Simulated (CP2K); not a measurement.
# Phenol: bond lengths and angles

Phenol (C₆H₆O), its geometry optimised with PBE in CP2K. Hydrogen atoms carry no label.

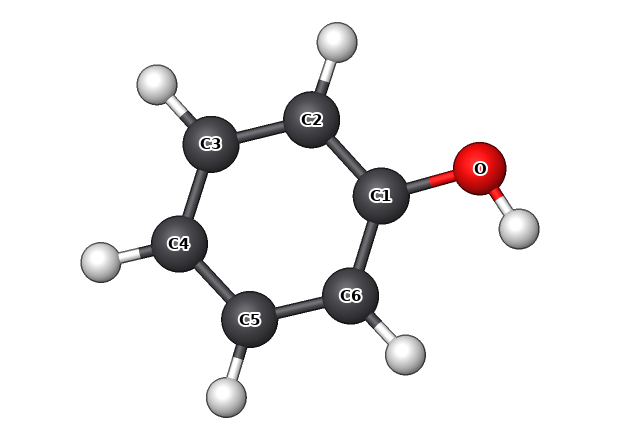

All atoms other than hydrogen lie in one plane, to within 0.01 Å. Among the bonds without hydrogen the shortest is an O–C bond with 1.379 Å, the longest a C–C bond with 1.400 Å. The six bonds of the carbon ring measure 1.396–1.400 Å, between a single bond (about 1.54 Å) and a double bond (about 1.34 Å), as usual in a benzene ring.

| bond | length (Å) |
| --- | --- |
| O–C1 | 1.379 |
| C1–C2 | 1.400 |
| C1–C6 | 1.400 |
| C2–C3 | 1.396 |
| C3–C4 | 1.400 |
| C4–C5 | 1.398 |
| C5–C6 | 1.397 |

| angle | degrees |
| --- | --- |
| O–C1–C2 | 117.6 |
| O–C1–C6 | 122.1 |
| C2–C1–C6 | 120.4 |
| C1–C2–C3 | 119.3 |
| C2–C3–C4 | 120.8 |
| C3–C4–C5 | 119.3 |
| C4–C5–C6 | 120.4 |
| C1–C6–C5 | 119.7 |

Measured cost: 86 s on 4 threads of Arm Neoverse V2, shared host (CP2K, relaxation, PBE, C6H6O, 13 atoms, basis TZV2P-MOLOPT).
